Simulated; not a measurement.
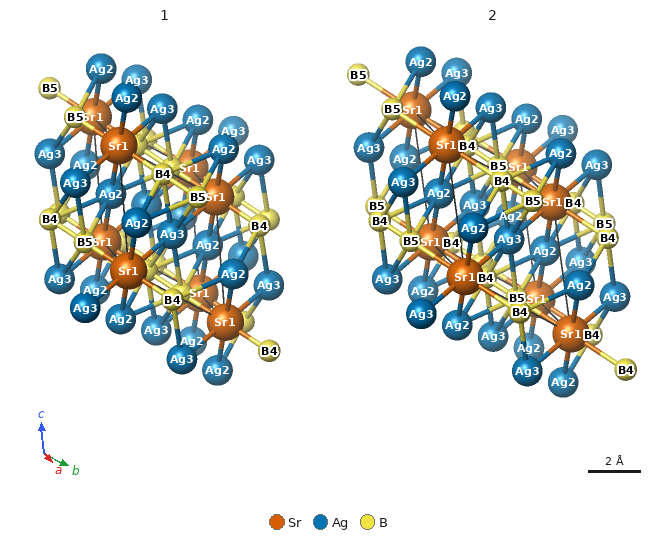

Two geometries of crystalline SrAg₂B₂ (a generated structure, set up in I4/mmm) (coarse preliminary run), drawn at one scale. One is the start of a relaxation, the other its converged end. The picture is a ball-and-stick view of the cell of the calculation, seen slightly off an axis.

Level of theory: DFT PBE, scalar-relativistic, plane waves, PAW. Settings: plane-wave cutoff 420 eV; k-point mesh 4 × 4 × 4; occupations gaussian; smearing width 0.1 eV; no spin polarisation; cell and atoms relaxed; force threshold 0.04 eV/Å; at most 70 steps.

> Which geometry has the lower energy?

Structure 2 is the relaxed one. The largest moves relative to the cell, 0.22 Å, are those of B4 and B5. B5 goes along [−1 −1 0]. Ag and Sr stay in place. The drawn cell changes as follows: a = b = c 4.944 → 5.254 Å (+6.3 %), α 112.4° → 116.3°, β 112.4° → 116.3°, γ 103.7° → 96.6°; the volume changes by +16.5 %. Near-neighbour distances that change, for instance: Sr1–B4 2.184 → 2.722 Å, B4–B5 1.738 → 1.547 Å, Sr1–Ag2 2.750 → 2.773 Å, Ag2–B4 2.884 → 2.879 Å. The space group stays I4/mmm (No. 139). The energy falls by 378 meV per atom in 5 accepted moves (7 points after the start). The largest force component goes from 6.5 to 0.00012 eV/Å. Pressure: 6.26 GPa at the start and 0.04 GPa at the end. At 2 points the geometry stayed and the basis and grid were re-selected for the new cell (energy shift of 3.3 meV per atom at most each time).

The PBE cell relaxation behind this (5 atoms in its input) needed 14 s of wall time on one thread of Intel Xeon Platinum 8488C (Sapphire Rapids), with a peak memory of 0.46 GiB. The command was `dft run input.yaml --threads 1 --pin off --max-ram 2560MiB --backend cpu --events-out ev --progress --plain --runs-dir out`. The host was shared, and the program was a development build.
